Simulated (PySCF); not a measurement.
C6H8FPSi (SMILES Cc1cpc([SiH3])cc1F)

Input file:

```
{"job": {"kind": "nmr", "xc": "PBE0", "basis": "pcSseg-1"}, "charge": 0, "multiplicity": 1}
C     -2.967640    -0.071154     0.012907
C     -1.472940    -0.173950     0.020474
C     -0.810671    -1.105448    -0.754565
P      0.905350    -1.336864    -0.854368
C      1.487664    -0.119729     0.252897
Si     3.357204     0.025234     0.524774
C      0.634079     0.722642     0.942684
C     -0.741297     0.693163     0.828063
F     -1.440270     1.589951     1.570349
H     -3.357528    -0.198091     1.022436
H     -3.272034     0.916542    -0.333062
H     -3.405850    -0.824689    -0.635660
H     -1.411284    -1.764756    -1.370747
H      3.677296    -0.482709     1.862199
H      3.728261     1.440309     0.441340
H      4.031538    -0.758660    -0.507197
H      1.051122     1.460238     1.617029
```

Launched as:

```sh
OMP_NUM_THREADS=1 python probes_run.py task.json out
```

Geometry: GFN2-xTB.

Level of theory: PySCF 2.14.0, PBE0/pcSseg-1, SCF density, gas phase, non-relativistic.

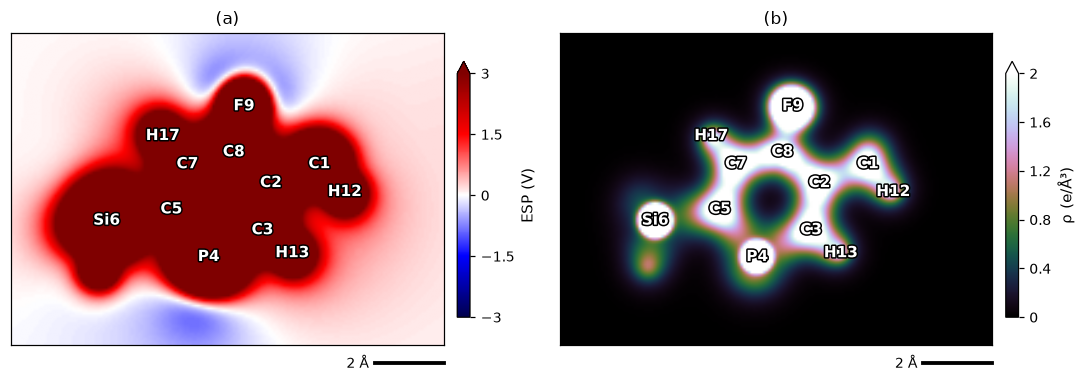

Figure 1. (a) molecular electrostatic potential; (b) electron density on the plane of atoms C2, C1 and H12.

Q: What does the map show?

A: Atoms in the plane: C, P, Si, F and H.
C–F (1.36 Å): the density is about 2.2 e/Å³ at the midpoint, with its minimum of 1.7 e/Å³ about 0.5 Å from C.
C–C (1.38 Å): ρ is about 2.1 e/Å³ halfway.
C–P (1.73 Å): the density is about 1.3 e/Å³ at the midpoint.
C–Si (1.89 Å): ρ at the midpoint is about 0.91 e/Å³.
C–H (1.08 Å): ρ is about 2 e/Å³ halfway.
In this plane, outside the dense part of the molecule, the potential is most negative (−0.8 V) near P4.

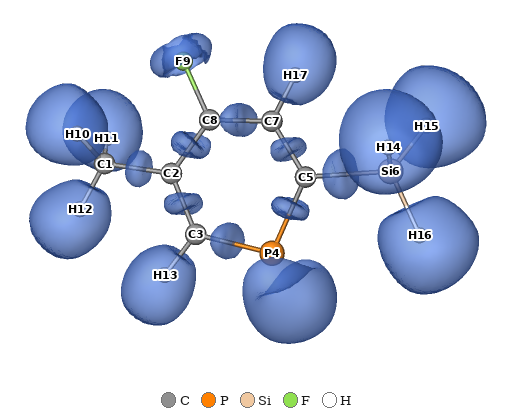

Figure 2. Isosurface of the ELF at 0.85 (blue), seen at a tilt. Core shells and regions of very low density are left out.

Q: Describe the localisation domains.

A: The ELF exceeds this value in five regions between bonded C–C atoms (shared pairs), two regions between bonded C–P atoms (shared pairs), one region between bonded C–Si atoms (shared pairs), eight regions around hydrogen nuclei, one lobe on P, pointing away from the bonds (lone pairs) and one region wrapped around F (its lone pairs, merged into a ring or cap).


C–F (1.36 Å): the ELF peaks at about 0.85 between the atoms: a shared but strongly polarised pair. C–C (1.38 Å): the ELF peaks at about 0.95 between the atoms (localised, covalent bonding).

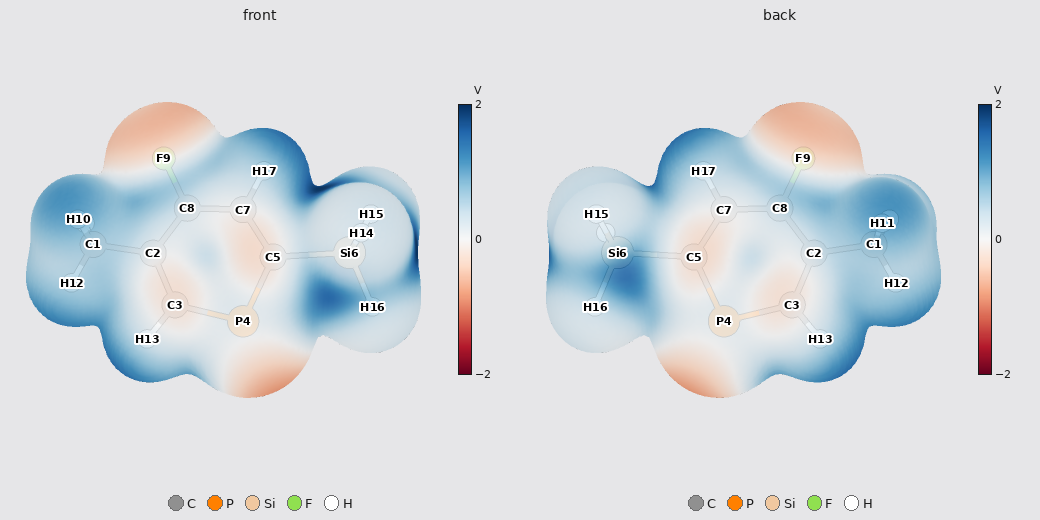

Figure 3. The molecular electrostatic potential painted on the density surface at 0.004 e/bohr³, seen from the front and from behind; the colour scale runs from red (negative) to blue (positive).

Q: Describe the electrostatic potential map.

A: The most negative region (about −0.8 V) lies over P4, the most positive (about +1.9 V) over Si6.

The PBE0/pcSseg-1 NMR shielding run behind this (17 atoms in its input) took 80 s of wall time on one thread of Arm Neoverse N1, with a peak memory of 0.93 GiB. The host was shared with other jobs, which can slow a run.
